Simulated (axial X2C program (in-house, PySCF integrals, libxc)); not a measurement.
## Relativistic diatomic calculation, with input and output: RhB⁻

- system: RhB⁻, single determinant with Ω = 1/2.
- method: PBE0, two-component X2C with atomic mean-field Coulomb and Gaunt terms, Rh dyall-acv3z, B dyall-av3z (cores contracted) (axial X2C program (in-house, PySCF integrals, libxc))

## Log
```
two-component X2C + atomic mean field  PBE0
basis functions 217  fitting functions 1039  grid points 5071
iter        total energy     max residual
   1      -4806.229934203     1.48e-05
   2      -4806.229934209     2.49e-05
   3      -4806.229934221     1.04e-05
   4      -4806.229934224     6.87e-06
   5      -4806.229934227     1.89e-06
   6      -4806.229934227     9.02e-07
converged
one-electron -6775.18766582  Coulomb 2044.72052453  exact exchange -35.33688102  xc functional -108.41245297  nuclear repulsion 70.41092398  atomic mean-field constant -2.42438293
```

## The points of the curve

```tsv
R (Å)	E (hartree)	dipole (D; origin at the first atom, positive when the second is positive)	highest filled (eV)	lowest empty (eV)
1.589	−4806.222903	−0.44	0.57	1.66
1.640	−4806.228409	−0.86	0.55	1.67
1.691	−4806.229934	−1.26	0.53	1.67
1.750	−4806.227837	−1.71	0.51	1.67
1.809	−4806.222611	−2.13	0.48	1.68
```

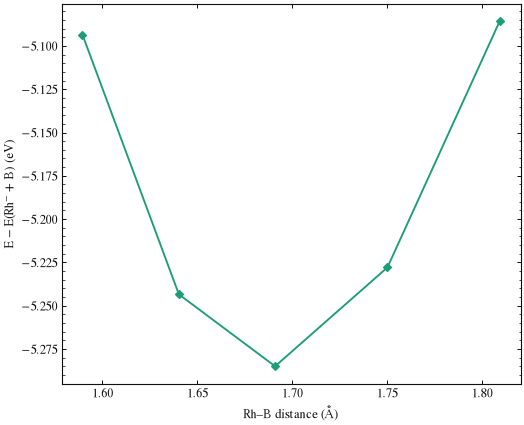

*Energy at 5 bond lengths, for one set of occupations held fixed; the line joins the points.*

A polynomial of degree 3 through 5 points gives rₑ = 1.688 Å, ωₑ = 950.4 cm⁻¹ and Bₑ = 0.5946 cm⁻¹. The minimum lies 5.28 eV below Rh⁻ + B, each computed as one determinant at the same level.

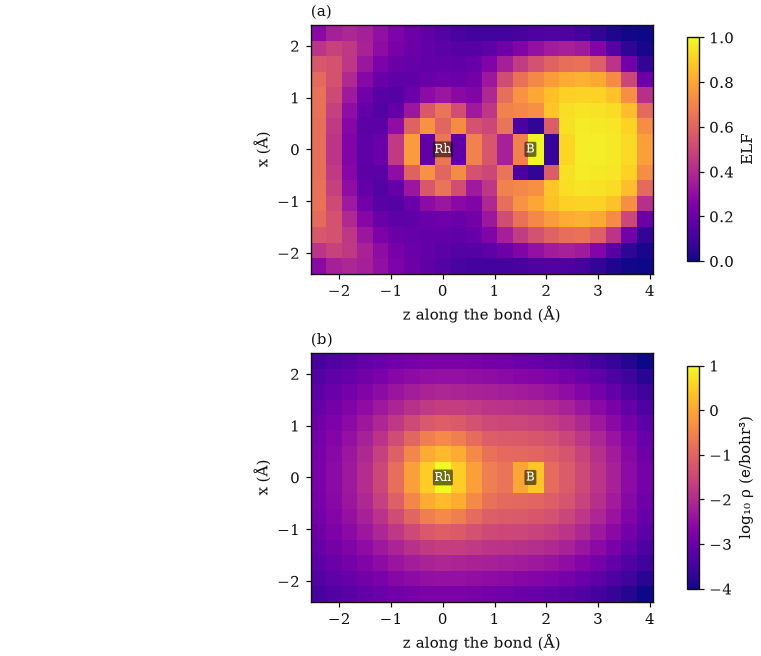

*(a) electron localisation function; (b) electron density on a logarithmic scale, in a plane that holds the axis, at 1.69 Å, on points 0.3 Å apart (one half computed, the other mirrored); the structure near the nuclei is finer than these points.*

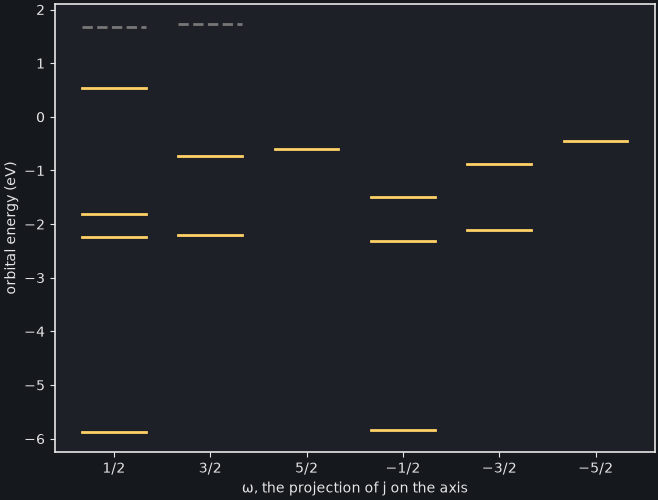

*Orbital energies near the frontier at 1.69 Å, filled (solid) and empty (dashed).*

The highest filled spinor (1/2; 41 % Rh s, 28 % B p) lies at 0.53 eV, the lowest empty one (1/2; 86 % Rh p, 8 % Rh s) at 1.67 eV. A filled level above zero is held only by the finite basis .

## Input
```
{"zs": [45, 5], "q": -1, "bas": ["dyall-acv3z", "dyall-av3z"], "levels": ["PBE0", "HF", "B3LYP"], "cc": true, "r0": 2.1, "thr": -2.0, "nmax": 90, "npts": 10, "nst": 2, "ntry": 6}
```

The line is the task of a batch: nuclear charges, charge, bases, the levels to run, a first guess of the distance and further settings. This report covers PBE0 with spin-orbit coupling. The log is that of the reference distance 1.691 Å, started from orbitals converged before.

The run was one of a batch that the task file lists, launched with:
```bash
python <driver script> task.json out
```

## Results in brief

- outcome: converged; a filled level lies above zero
- bond length rₑ: 1.688 Å
- ωₑ: 950.4 cm⁻¹
- energy at the minimum: −4806.22993 hartree
- depth below the fragments: 5.28 eV
- hardware: 1 CPU thread, shared host
- wall time: 5 s

## Notes

The highest filled level (PBE0, up to 0.57 eV) lies above zero. That is common for anions, where the functional's self-interaction leaves the outer electrons unbound; only the finite basis holds them, so such levels depend on it. Caveats: 5 of the 10 points asked for were kept.
